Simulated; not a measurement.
# Ligand exchange: C2H9ClSi2 + C4H11N → C2H11NSi2 + C4H9Cl

Species: C2H9ClSi2 `CC[SiH]([SiH3])Cl`, singlet; C4H11N (tert-butylamine) `CC(C)(C)N`, singlet; C2H11NSi2 `CC[SiH](N)[SiH3]`, singlet; C4H9Cl (2-chloro-2-methylpropane) `CC(C)(C)Cl`, singlet. The partners trade Cl for NH2: Si–Cl and C–NH2 bonds give way to Si–NH2 and C–Cl.

Shapes, held fixed at every level: PBE0-D4/def2-TZVP. Flexible molecules stand in one conformer, not always the lowest. Programs: an electronic-structure code. Electronic energies: no zero-point or thermal term.

```csv
level,kind,ΔE (kJ/mol),less CCSD(T)/CBS estimate
HF/def2-TZVPP,Hartree–Fock,+43.4,+3.5
PBE-D4/def2-TZVPP,GGA,+40.6,+0.7
B2PLYP/def2-TZVPP,double hybrid,+38.6,-1.3
MP2/def2-TZVPP,perturbation theory,+39.5,-0.4
CCSD(T)/def2-TZVPP,coupled cluster or CI,+40.2,+0.3
CCSD/def2-TZVPP,coupled cluster or CI,+41.4,+1.5
CCSD(T)/CBS estimate,coupled cluster or CI,+39.9,0.0
```

The highest level, CCSD(T)/CBS estimate, gives ΔE = +39.9 kJ/mol; the levels span +38.6 to +43.4. The column of differences is taken from that level and isn't an error. No measured value is set beside it here. The CBS estimate extrapolates MP2 from def2-TZVPP and def2-QZVPP and adds CCSD(T) − MP2 in the triple-zeta set, cores frozen.

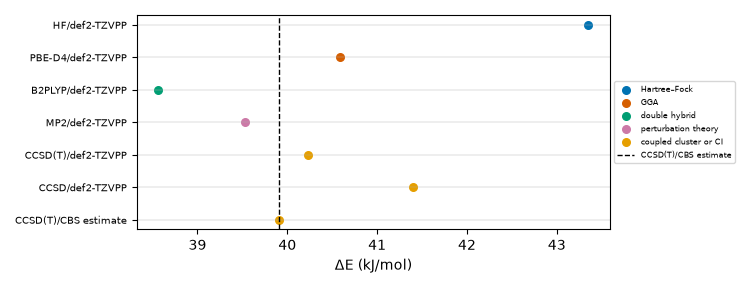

The values of the table, level by level.

Run times: 15 of the runs behind this (inputs of 14 to 16 atoms) took 2 s to 10 min of wall time each (median 8.5 s), on 2 to 4 threads of AMD EPYC 7R13 or Intel Xeon 6975P-C (where recorded), plus one NVIDIA H100 GPU for 7 of the runs. Some hosts and some GPUs were shared with other jobs. The program was a development build.
